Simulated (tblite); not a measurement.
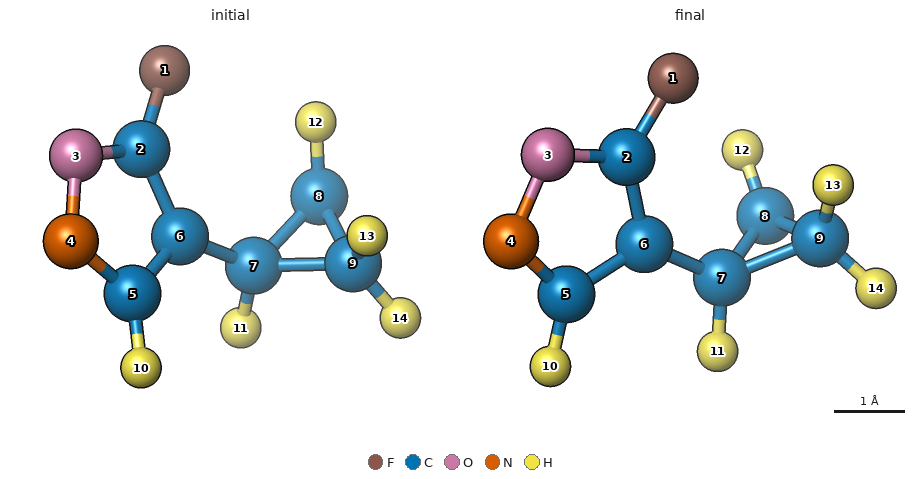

The structure of C₆H₅FNO (multiplicity 2) before (left) and after (right) a relaxation, at one scale.

The picture is a ball-and-stick view, seen at a tilt.

The calculation used GFN2-xTB geometry optimisation, gas phase (tblite). 

Summarise the run.

The energy falls by 13.3 kcal/mol in 83 geometry steps. The atom that moves furthest after the best rigid fit is F1 (1.15 Å). By element the largest moves are F 1.15 Å, H 1.04 Å, C 0.53 Å, N 0.39 Å, O 0.24 Å. Among the contacts that change: C8–C9 1.520 → 1.454 Å, C7–H11 1.133 → 1.084 Å, N4–C5 1.350 → 1.302 Å, O3–N4 1.307 → 1.353 Å. Among the angles between lasting bonds that change: C9–C8–H12 117.7° → 130.1°, C7–C8–H12 121.3° → 129.7°, F1–C2–O3 124.9° → 116.8°. Among other motions, torsion angles change about C6–C7 by about 55°. Cost: 0.75 s on 1 thread of Intel(R) Xeon(R) Platinum 8259CL CPU @ 2.50GHz, on a shared host.
